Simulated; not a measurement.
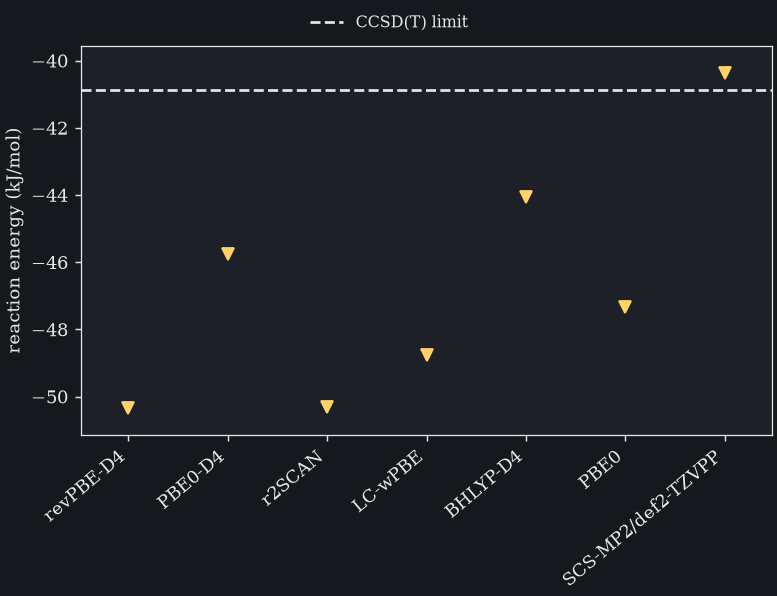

Electronic reaction energy of HfNH₃OClF ([NH2][Hf]([OH])([F])[Cl]) + HF (F) → HfNH₂ClF₂ ([NH2][Hf]([F])([F])[Cl]) + H₂O (O) (SMILES in brackets) at several levels (functionals in def2-TZVPP unless a basis is named), isolated molecules at PBE0-D4 triple-zeta geometries, minima by their frequencies, no zero-point or thermal terms. The line is frozen-core CCSD(T) at the basis limit (MP2 extrapolated from triple and quadruple zeta, plus CCSD(T) less MP2 in a smaller set). No dispersion term is added to r2SCAN, LC-wPBE and PBE0. The distance of SCS-MP2/def2-TZVPP to the limit includes basis error. Core potentials past Kr.

> What do zero-point energy and temperature add?

Zero-point change 4.1 kJ/mol; at 298.15 K and 1 bar the CCSD(T) limit plus thermal terms gives an enthalpy of reaction of −37.9 and a free energy of −38.8 kJ/mol (harmonic PBE0-D4 modes, ideal gas).

> What range do the values span, the line included?

From −50.4 kJ/mol (revPBE-D4) to −40.4 kJ/mol (SCS-MP2/def2-TZVPP).

Known limits of this run: outer-core shells are correlated without core-valence functions, which makes the correlated values less sure; spin-orbit coupling is left out, and with Hf it can shift these values.
